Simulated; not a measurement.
## Single-point calculation, with input and output: NiN2H8

- system: NiN2H8 (trans-NiH2(NH3)2)
- method: RKS LC-wPBE with omega 0.2 1/bohr/def2-TZVP

The geometry comes from this level: B3LYP-D4/def2-SVP.

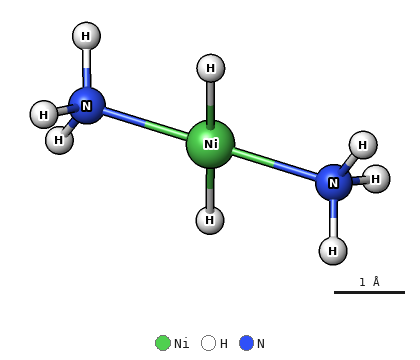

Fig. 1: The structure as given in the input (ball-and-stick view, seen at a tilt). Sticks mark near contacts. Bond lengths as drawn: H–N 1.02 Å, H–Ni 1.56 Å and N–Ni 1.92 Å.

### Input file
```yaml
crystal:
  periodic: [false, false, false]
  atoms:
    - {symbol: Ni, position_ang: [0.000753, -0.000012, -0.002956]}
    - {symbol: H, position_ang: [1.519919, 0.060407, 0.359628]}
    - {symbol: N, position_ang: [-0.022344, 1.920730, -0.013357]}
    - {symbol: H, position_ang: [-0.923263, 2.326148, -0.266841]}
    - {symbol: H, position_ang: [0.685649, 2.273329, -0.661070]}
    - {symbol: H, position_ang: [0.239048, 2.270624, 0.911244]}
    - {symbol: H, position_ang: [-1.520046, -0.060207, -0.358605]}
    - {symbol: N, position_ang: [0.023287, -1.920766, 0.009580]}
    - {symbol: H, position_ang: [-0.309681, -2.276630, -0.889074]}
    - {symbol: H, position_ang: [-0.633134, -2.267220, 0.712964]}
    - {symbol: H, position_ang: [0.939812, -2.326414, 0.198488]}
basis:
  gaussian: {orbitals: def2-TZVP, initial_orbitals: start.molden}
hamiltonian: {xc: {name: LC-wPBE, parameters: {omega: 0.2}}}
scf: {omitted_lower_state_checks: [starts]}
output: {orbitals: {seedname: orbitals}}
```

Launched with:
```bash
dft run in.yaml --threads 2 --pin off --events-out ev --progress --plain --max-ram 4352MiB
```

### Output
```
Error: YAML parse error: error: line 17 column 19: hamiltonian.xc: the parameter omega has a unit: it is given as 0.2/bohr or 0.2/angstrom
  --> <input>:17:19
   |
15 | basis:
16 |   gaussian: {orbitals: def2-TZVP, initial_orbitals: start.molden}
17 | hamiltonian: {xc: {name: LC-wPBE, parameters: {omega: 0.2}}}
   |                   ^ hamiltonian.xc: the parameter omega has a unit: it is given as 0.2/bohr or 0.2/angstrom
18 | scf: {omitted_lower_state_checks: [starts]}
19 | output: {orbitals: {seedname: orbitals}}
   |
```

### What the run reported

| quantity | value |
| --- | --- |
| outcome | refused by the program |
| hardware | 2 threads of Intel Xeon, 163 GiB of memory available, shared host |

The program refused the input: “YAML parse error: error: line 17 column 19: hamiltonian.xc: the parameter omega has a unit: it is given as 0.2/bohr or 0.2/angstrom --> <input>:17:19 | 15 | basis: 16 | gaussian: {orbitals: def2-TZVP, initial_orbitals: start.molden} 17 | hamiltonian: {xc: {name: LC-wPBE, parameters: {omega: 0.2}}} | ^ hamiltonian.xc: …”

The run behind this (11 atoms in its input) lasted 0.05 s of wall time on 2 threads of Intel Xeon 6975P-C. The machine was shared with other jobs. The program was a development build.
